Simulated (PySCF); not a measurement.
**C3H10O3Si2 (SMILES CO[SiH2]OCC(=O)[SiH3]): density, localisation and related maps**

Input file:

```
{"job": {"kind": "nmr", "xc": "PBE0", "basis": "pcSseg-1"}, "charge": 0, "multiplicity": 1}
C      3.391954     0.598396    -0.332278
O      2.024021     0.355588    -0.190711
Si     1.040084    -0.542980    -1.111720
O     -0.454583    -0.346963    -0.516307
C     -0.886862    -0.555425     0.795751
C     -2.333910    -0.127525     0.853000
O     -2.995788    -0.178775     1.860969
Si    -2.939654     0.481196    -0.864436
H      3.959835    -0.333374    -0.285013
H      3.600600     1.084273    -1.287836
H      3.703986     1.253197     0.481891
H      1.461180    -1.945997    -1.051564
H      0.860615    -0.031587    -2.460418
H     -0.799533    -1.613130     1.073594
H     -0.289019     0.028095     1.504563
H     -4.349411     0.830970    -0.673229
H     -2.820714    -0.614681    -1.820709
H     -2.181560     1.665038    -1.251964
```

Command:

```sh
OMP_NUM_THREADS=1 python probes_run.py task.json out
```

Geometry: GFN2-xTB.

Level of theory: PBE0/pcSseg-1, SCF density, gas phase, non-relativistic (PySCF).

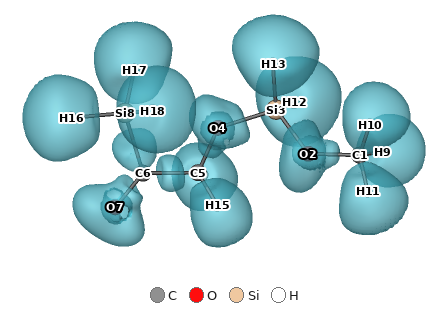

Figure 1. Isosurface of the electron localisation function at 0.75 (cyan), seen at a tilt. Core shells and regions of very low density are left out.

> Identify the bonds, lone pairs and shells in this picture.

At this value the surface marks out one region between bonded C–C atoms (shared pairs), one region between bonded C–Si atoms (shared pairs), ten regions around hydrogen nuclei and three regions on O in which the atom's valence shell and bonds are merged. Along the contacts the grid gives the following. C–O (1.21 Å): the ELF peaks at about 0.85 between the atoms; a short, multiple covalent bond. C–C (1.51 Å): the ELF peaks at about 0.95 between the atoms (a covalent bond).

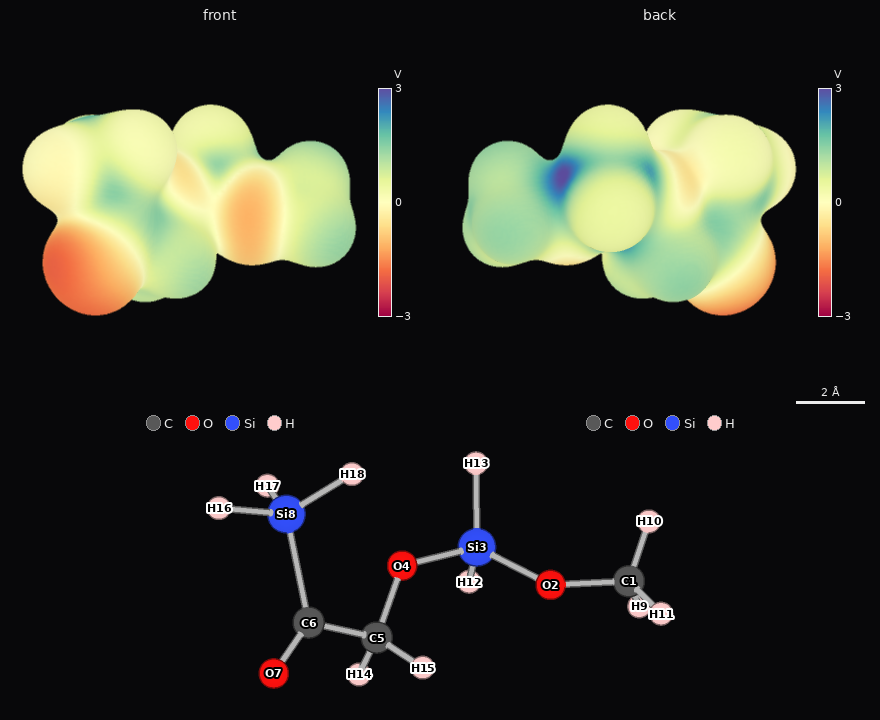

Figure 2. The molecular electrostatic potential painted on the density surface at 0.004 e/bohr³, seen from the front and from behind; the colour scale runs from red (negative) to blue (positive). The bare structure is drawn below in the same view.

> Describe the electrostatic potential map.

The most negative region (about −1.8 V, or −42 kcal/mol for a unit charge) lies over O7, the most positive (about +2.6 V, or +60 kcal/mol for a unit charge) over Si3. O7 is a likely acceptor of a hydrogen bond.

> How polar is the molecule by this calculation?

Its dipole moment is 4.51 D.

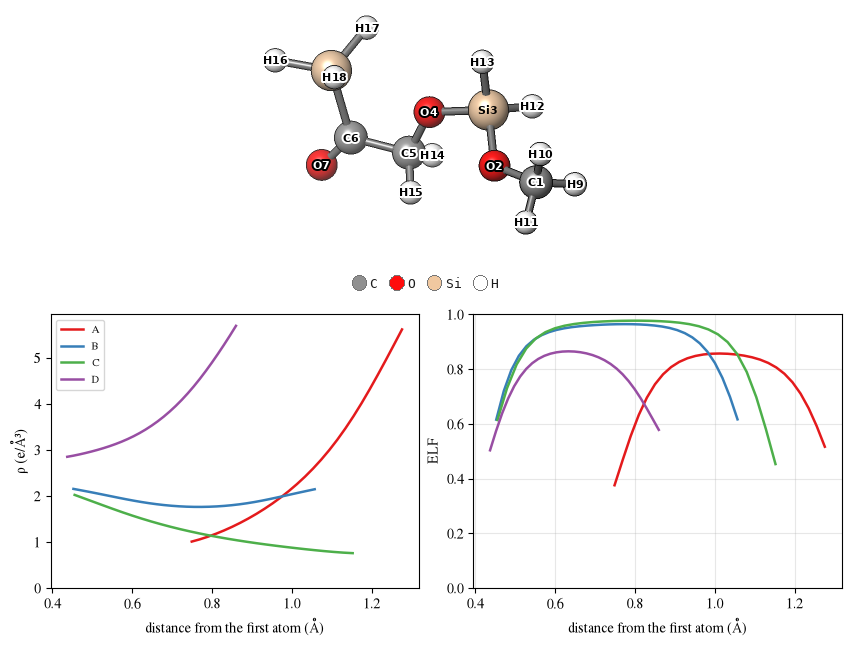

Figure 3. Electron density and electron localisation function along straight lines between neighbouring atoms. The curves leave out the atomic cores. The structure is drawn too.

> Which curve belongs to which contact (C–C, C–O, C–Si and Si–O)? The first atom named is at distance zero.

Curve A: Si–O (1.62 Å): the density is about 1.2 e/Å³ at the midpoint; the ELF peaks at about 0.85 between the atoms, as expected for a polar covalent bond. Curve B: C–C (1.51 Å): ρ at the midpoint is about 1.8 e/Å³; the ELF peaks at about 0.95 between the atoms (localised, covalent bonding). Curve C: C–Si (1.92 Å): ρ at the midpoint is about 0.92 e/Å³; the ELF peaks at about 1 between the atoms, as expected for a shared electron pair. Curve D: C–O (1.21 Å): ρ is about 3.3 e/Å³ halfway; the ELF peaks at about 0.85 between the atoms; a multiple bond.

Time and hardware: the PBE0/pcSseg-1 NMR shielding run behind this (18 atoms in its input) took 1.8 min (wall time) on one thread of Intel Xeon at 2.5 GHz, with a peak memory of 0.87 GiB. The host was shared, so the time is rough.
